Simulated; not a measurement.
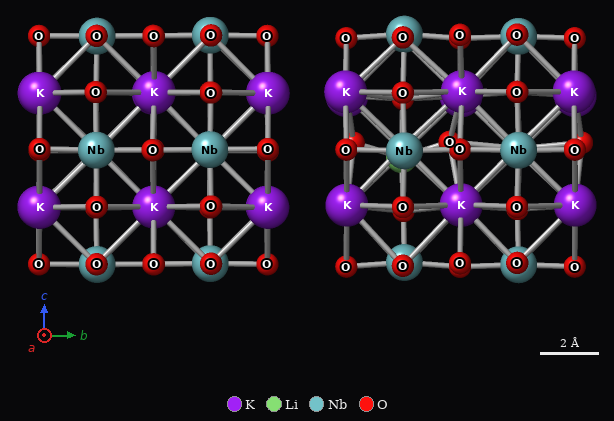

Two geometries of a defect cell of composition K$_{8}$Li$_{2}$Nb$_{6}$O$_{24}$, drawn at one scale. One is the start of a relaxation, the other its converged end. The picture is a ball-and-stick view of the atoms within 5.8 Å of the atom that moves most (axes of the cell of the calculation, reduced to other axes (origin shifted)), seen along the a axis. Lengths and directions refer to the drawn axes.

Theory: DFT, PBEsol, PAW, plane waves. Settings: plane-wave cutoff 420 eV; k-point mesh 1 × 1 × 1; mesh shifted by (0.25, 0.25, 0.25); collinear spin; atoms relaxed in a fixed cell; force threshold 0.03 eV/Å; at most 80 steps.

Q: Which of the two is the end point?

A: The right one is the relaxed one. The atoms of the start lie slightly off their symmetric places, so part of the fall in energy undoes that. After 25 geometry steps the energy has fallen by 0.880 eV per cell of the calculation. Largest force component: 1.4 eV/Å at the start, 0.029 eV/Å at the end. The atom that moves furthest is an O atom (0.55 Å along [2 −3 2]). By element the largest moves are O 0.55 Å, Li 0.33 Å, K 0.17 Å, Nb 0.10 Å. The cell doesn't change. Among the contacts that change: Li–O 1.970 → 2.470 Å, K–Li 3.430 → 3.051 Å, K–O 2.825 → 3.166 Å, K–O 2.779 → 3.101 Å. Among the angles between lasting bonds that change: O–Li–O 177.4° → 132.2°, K–O–Li 91.7° → 124.6°, K–O–Li 90.0° → 119.6°. The program noted that the starting moments weren't kept.

Limits of the set-up: the periodic images lie only 8.0 Å apart, so the values are limited by the cell's size.

The PBEsol relaxation behind this (40 atoms in its input) needed 29 s of wall time on one NVIDIA GB200 GPU, with 8 threads of Arm Neoverse V2. Launch command: `dft run in.yaml --threads 8 --pin off --max-ram 118750MiB --runs-dir r --events-out ev --progress --plain --backend cuda --devices 0, --max-vram 170GiB`. The host was shared with other jobs. The program was a development build.
